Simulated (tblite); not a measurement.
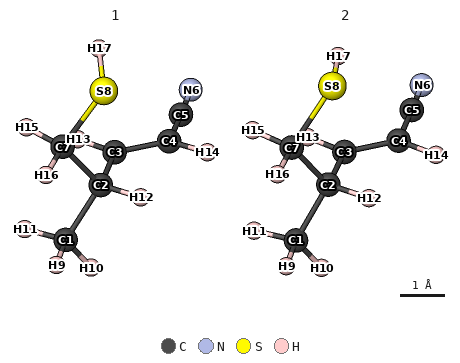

Two geometries of C6H9NS (charge +1, multiplicity 2), drawn at one scale. One is the start of a relaxation, the other its converged end. Style: ball-and-stick. Shown from a free direction.

Computed with GFN2-xTB geometry optimisation, gas phase (tblite 0.8.0). 

**Which geometry has the lower energy?**

Structure 1 is the relaxed one. Over 67 geometry steps the energy falls by 0.107 eV. The largest move after the best rigid fit is that of H17, 0.42 Å. By element the largest moves are H 0.42 Å, S 0.16 Å, C 0.13 Å, N 0.12 Å. Some distances before and after: C7–S8 1.831 → 1.800 Å, C2–C3 1.518 → 1.487 Å, C2–C7 1.538 → 1.562 Å, C2–H12 1.112 → 1.094 Å. Bond angles that change, for instance: C4–C5–N6 178.7° → 175.7°, C1–C2–C7 110.5° → 107.5°, C1–C2–H12 106.6° → 109.5°. Cost: 0.52 s on 1 thread of Arm Neoverse V1 (shared host).
